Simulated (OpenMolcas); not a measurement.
# One shape, several levels: N2 (nitrogen)

Wanted: a comparison of 6 runs (HF/STO-3G, UHF/STO-3G, M06-2X/STO-3G, UB3LYP/STO-3G, r2SCAN/STO-3G, ACPF/STO-3G) of N2 (nitrogen). 

Program for the calculation: OpenMolcas 26.06.

2 further runs of the same task are left out: 1 for a known fault of the program, 1 set aside as unsound or not needed.

## (1) The molecule

The species is N2 (2 atoms), meant as a singlet with charge 0. As SMILES, `N#N`. The N1–N2 distance was set to 1.362 Å, away from the relaxed value.

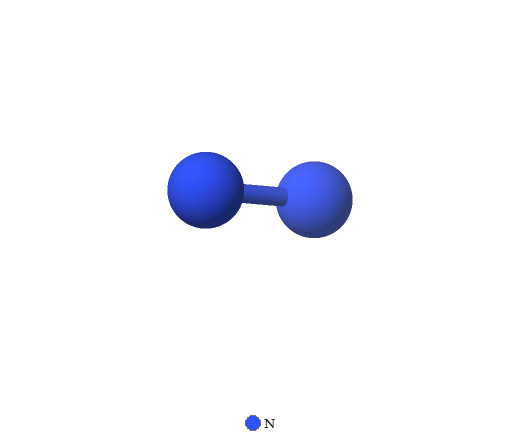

Viewed from a chosen angle; nitrogen blue.

## (2) A single-point energy at HF/STO-3G (run 1)

input.xyz reads:

```xyz
2

N      0.698209    -0.225437     0.359679
N     -0.465500     0.150300    -0.239800
```

calc.inp reads:

```
&GATEWAY
 BasLib=$CurrDir
 Coord=input.xyz
 Basis=STO-3G
 Group=NoSym

&SEWARD

&SCF
 Thresholds=1e-10 1e-07 1e-07 1e-05
 PrOrbitals=1 1
```

The basis set STO-3G is read from a file made from the Basis Set Exchange's data (not shown).

Run with:

```
$ export MOLCAS_MEM=1860
$ pymolcas calc.inp > calc.log
```

Standard output:

```text
--- Start Module: gateway ---
[...]
--- Stop Module: gateway /rc=_RC_ALL_IS_WELL_ ---
--- Start Module: seward ---
[...]
      Basis functions           10
--- Stop Module: seward /rc=_RC_ALL_IS_WELL_ ---
--- Start Module: scf ---
[...]
       Convergence after   7 Iterations
[...]
::    Total SCF energy                               -107.3884233998
[...]
      Total spin, S                                     0.0000000000
[...]
      Total electronic charge=   14.000000
      Total            charge=   -0.000000
[...]
      Dipole Moment (debye):
      Origin of the operator (angstrom)=    0.1164   -0.0376    0.0599
                   X=  4.4151E-12               Y= -1.4269E-12               Z=  2.2814E-12           Total=  5.1704E-12
      Quadrupole Moment (debye*angstrom):
[...]
--- Stop Module: scf /rc=_RC_ALL_IS_WELL_ ---
[...]
```

Run time: 1.3 s. Hardware: 1 thread of Arm Neoverse V2, shared host; peak memory 0.37 GiB.

## (3) The energy at UHF/STO-3G (run 2)

input.xyz is that of step 2.

calc.inp reads:

```
* N2 Hartree-Fock

&GATEWAY
 BASLIB=$CurrDir
 COORD=input.xyz
 BASIS=STO-3G
 GROUP=NoSym

&SEWARD

&SCF
 UHF
 THRESHOLDS=1e-10 1e-07 1e-07 1e-05
 SCRAMBLE=0.25
 PRORBITALS=1 1
```

The basis set STO-3G is read from a file made from the Basis Set Exchange's data (not shown).

Run with:

```
$ export MOLCAS_MEM=1860
$ pymolcas calc.inp > calc.log
```

Standard output:

```text
--- Start Module: gateway ---
[...]
--- Stop Module: gateway /rc=_RC_ALL_IS_WELL_ ---
--- Start Module: seward ---
[...]
      Basis functions           10
--- Stop Module: seward /rc=_RC_ALL_IS_WELL_ ---
--- Start Module: scf ---
[...]
       Convergence after  27 Iterations
[...]
::    Total SCF energy                               -107.4836713004
[...]
      Total spin, S                                     0.7867029644
[...]
      Total electronic charge=   14.000000
      Total            charge=   -0.000000
[...]
      Dipole Moment (debye):
      Origin of the operator (angstrom)=    0.1164   -0.0376    0.0599
                   X=  3.6913E-08               Y=  4.2648E-08               Z= -2.1684E-08           Total=  6.0428E-08
      Quadrupole Moment (debye*angstrom):
[...]
--- Stop Module: scf /rc=_RC_ALL_IS_WELL_ ---
[...]
```

Run time: 1.7 s. Hardware: 1 thread of Arm Neoverse V2, shared host; peak memory 0.37 GiB.

Runs 3 to 4 aren't shown in full; the table further down has their settings and results.

## (4) The energy at r2SCAN/STO-3G (run 5)

input.xyz is that of step 3.

calc.inp reads:

```
&gateway
  baslib=$CurrDir
  coord=input.xyz
  basis=STO-3G
  group=NoSym

&seward
  gridinput
  Grid=UltraFine
  End of Grid

&scf
  ksdft=2
  1.0 MGGA_X_R2SCAN
  1.0 MGGA_C_R2SCAN
  thresholds=1e-10 1e-07 1e-07 1e-05
  prorbitals=1 1
```

The basis set STO-3G is read from a file made from the Basis Set Exchange's data (not shown).

Run with:

```
$ export MOLCAS_MEM=1860
$ pymolcas calc.inp > calc.log
```

Standard output:

```text
--- Start Module: gateway ---
[...]
--- Stop Module: gateway /rc=_RC_ALL_IS_WELL_ ---
--- Start Module: seward ---
[...]
      Basis functions           10
--- Stop Module: seward /rc=_RC_ALL_IS_WELL_ ---
--- Start Module: scf ---
[...]
       Convergence after   6 Iterations
[...]
::    Total KS-DFT energy                            -107.9776114279
[...]
      Total spin, S                                     0.0000000000
[...]
      Total electronic charge=   14.000000
      Total            charge=   -0.000000
[...]
      Dipole Moment (debye):
      Origin of the operator (angstrom)=    0.1164   -0.0376    0.0599
                   X= -1.1330E-09               Y=  3.6562E-10               Z= -5.8360E-10           Total=  1.3259E-09
      Quadrupole Moment (debye*angstrom):
[...]
--- Stop Module: scf /rc=_RC_ALL_IS_WELL_ ---
[...]
```

It took 1.9 s on 1 thread of Arm Neoverse V2, shared host; peak memory 0.37 GiB.

## (5) A single-point energy at ACPF/STO-3G (run 6)

input.xyz is that of step 4.

calc.input reads:

```
&GATEWAY
 BasLib = $CurrDir
 Coord = input.xyz
 Basis = STO-3G
 Group = NoSym

&SEWARD

&SCF
 Thresholds = 1e-10 1e-07 1e-07 1e-05
 PrOrbitals = 1 1

&MOTRA
 Frozen = 2

&GUGA
 Electrons = 10
 Spin = 1
 Inactive = 5
 Active = 0
 CIAll = 1

&CPF
 ACPF
```

The basis set STO-3G is read from a file made from the Basis Set Exchange's data (not shown).

Run with:

```
$ export MOLCAS_MEM=1860
$ pymolcas calc.input > calc.log
```

Standard output:

```text
--- Start Module: gateway ---
[...]
--- Stop Module: gateway /rc=_RC_ALL_IS_WELL_ ---
[...]
      Basis functions           10
[...]
       Convergence after   7 Iterations
[...]
::    Total SCF energy                               -107.3884233998
[...]
      Total spin, S                                     0.0000000000
[...]
      *** WARNING: Default frozen orbitals is overwritten by user input.
      *** Default values:   2
[...]
--- Start Module: guga ---
[...]
--- Stop Module: guga /rc=_RC_ALL_IS_WELL_ ---
--- Start Module: cpf ---
[...]
      Active orbitals                            0       0
[...]
      Spin quantum number                      0.0
[...]
     FINAL ACPF ENERGY        -107.63493488
     FINAL CORRELATION ENERGY   -0.24651148  REFERENCE ENERGY    -107.38842340
[...]
      Title:  ACPF natural orbitals
[...]
      Total electronic charge=   14.000000
      Total            charge=   -0.000000
[...]
      Dipole Moment (debye):
      Origin of the operator (angstrom)=    0.1164   -0.0376    0.0599
                   X=  3.5027E-12               Y= -1.1334E-12               Z=  1.8194E-12           Total=  4.1065E-12
      Quadrupole Moment (debye*angstrom):
[...]
--- Stop Module: cpf /rc=_RC_ALL_IS_WELL_ ---
[...]
```

Run time: 1.4 s. Hardware: 1 thread of Arm Neoverse V2, shared host; peak memory 0.37 GiB.

## (6) All runs side by side

```csv
run,level,scramble,integration grid,energy (Eh),dipole moment (D) of the reference,HOMO energy (eV),LUMO energy (eV),wall time
1,HF/STO-3G,–,–,-107.388423,0.00,-11.50,5.03,1.3 s
2,UHF/STO-3G,0.25,–,-107.483671,0.00,-12.33,8.11,1.7 s
3,M06-2X/STO-3G,–,UltraFine,-107.993906,0.00,-9.95,1.43,1.9 s
4,UB3LYP/STO-3G,0.25,UltraFine,-108.003254,0.00,-8.39,-0.36,3.6 s
5,r2SCAN/STO-3G,–,UltraFine,-107.977611,0.00,-7.40,-1.22,1.9 s
6,ACPF/STO-3G,–,–,-107.634935,0.00,-11.50,5.03,1.4 s
```

## (7) Summary of results

| quantity | value |
| --- | --- |
| run 6: total energy | -107.63493 Eh |
| run 6: dipole moment (mean-field density) | 0.00 D |
| run 6: HOMO energy (Hartree–Fock orbitals) | -11.50 eV |
| run 6: LUMO energy (Hartree–Fock orbitals) | 5.03 eV |
| run 6: HOMO–LUMO gap (Hartree–Fock orbitals) | 16.53 eV |
| run 6: correlation energy (2 core orbitals frozen) | -246.5 mEh |

What this shows: Over runs 1, 2, 3, 4, 5 the HOMO–LUMO gap runs from 6.18 eV (r2SCAN/STO-3G) to 20.45 eV (UHF/STO-3G). Totals of different functionals can't be ranked against each other. In runs 1, 2, 3, 4, 5, 6 the basis is minimal, so the values are rough. Spin contamination of the reference: run 2 ⟨S²⟩ = 1.41. Where it is this large, the reference is a mixture of spin states, and values that rest on it are in doubt. All runs together took 12 s, the longest 3.6 s.
